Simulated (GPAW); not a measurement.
# Mean inner potential of TlBi₂ from a slab

TlBi₂, hexagonal, space group P6/mmm (No. 191), with a = 5.643 Å and c = 3.558 Å. An unrelaxed 9.8 Å thick slab with its faces normal to [210] was run with PBE in GPAW. The curves are averages over planes parallel to the faces: above, the electron density less that of free spherical atoms; below, what this does to the electrostatic potential. Grey lines mark the atomic planes; the vacuum lies on both sides.

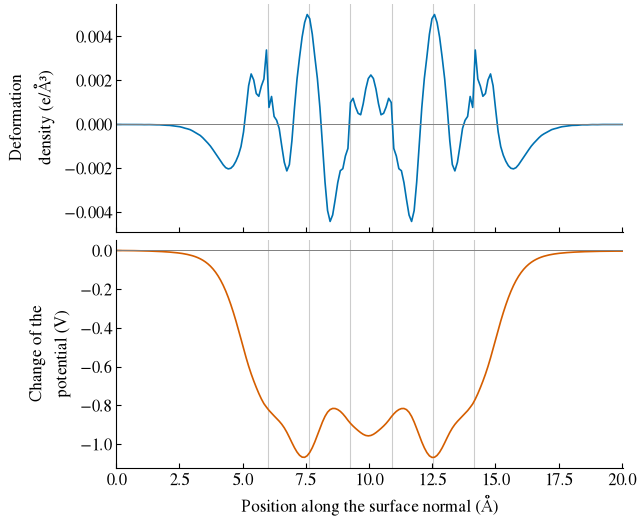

Averaged over the slab the potential changes by −0.96 V. Superposed free atoms alone have a mean inner potential of 19.20 V, so the slab comes to 18.24 V. The inner potential measures how far the electron clouds reach out, and bonding draws them in. An electron wave that passes through is shifted in phase by this potential, which is how electron holography measures it.

Values given without a source come from calculations.

What the underlying runs cost (GPAW, PBE, TlBi2, cutoff 450 eV), all on 1 thread of Intel Xeon at 2.80GHz (Skylake/Cascade Lake), shared host:

| run | atoms | k-mesh | wall time |
| --- | --- | --- | --- |
| SCF and density | 3 | 7×5×5 | 30 s |
| slab of the crystal | – | 5×3×1 | 2 min |
